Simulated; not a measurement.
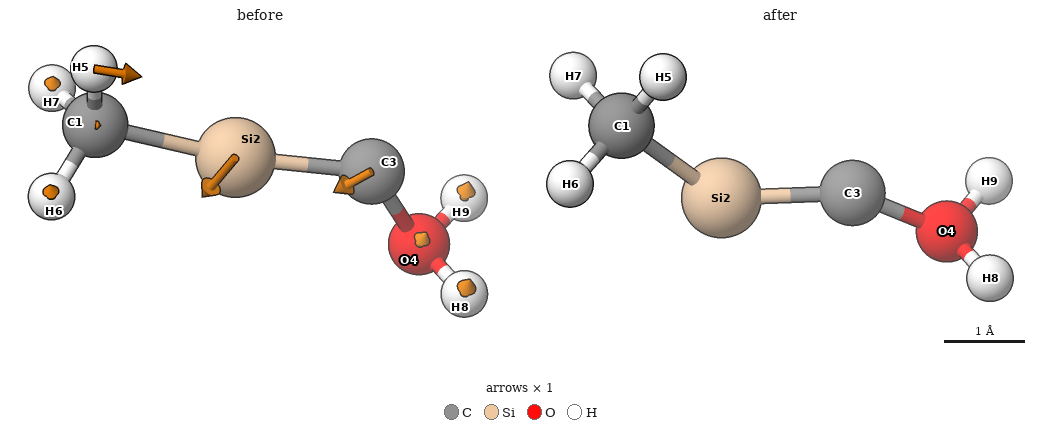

The structure of C₂H₅OSi (charge +1) before (left) and after (right) a relaxation, at one scale. The orange arrows give the displacements, at their true length.

Style: ball-and-stick. Shown from a free direction.

Computed with an electronic-structure code, RKS PBE0-D4/def2-TZVP. (force threshold 0.005 eV/Å; at most 200 steps)

### What changed between the two?

Si2 moves most after the best rigid fit: 0.87 Å. By element the largest moves are Si 0.87 Å, C 0.64 Å, H 0.63 Å, O 0.26 Å. Near-neighbour distances that change, for instance: C3–O4 1.509 → 1.394 Å, Si2–C3 1.727 → 1.643 Å, C1–Si2 1.867 → 1.856 Å. Among the angles between lasting bonds that change: C1–Si2–C3 169.4° → 129.7°, Si2–C3–O4 122.2° → 145.4°, C3–O4–H8 105.2° → 116.6°. Over 9 accepted moves (10 points after the start) the energy falls by 16.4 kcal/mol. Largest force component: 2.1 eV/Å at the start, 0.0018 eV/Å at the end. The line search rejected the trial step at point 6 of the run, counted from 0.

Time and hardware: the PBE0-D4/def2-TZVP relaxation behind this (9 atoms in its input) took 37 s of wall time on 2 threads of Arm Neoverse V1. Launch command: `dft run in.yaml --threads 2 --pin off --events-out ev --progress --plain --max-ram 4352MiB`. The host was shared, and the program was a development build.
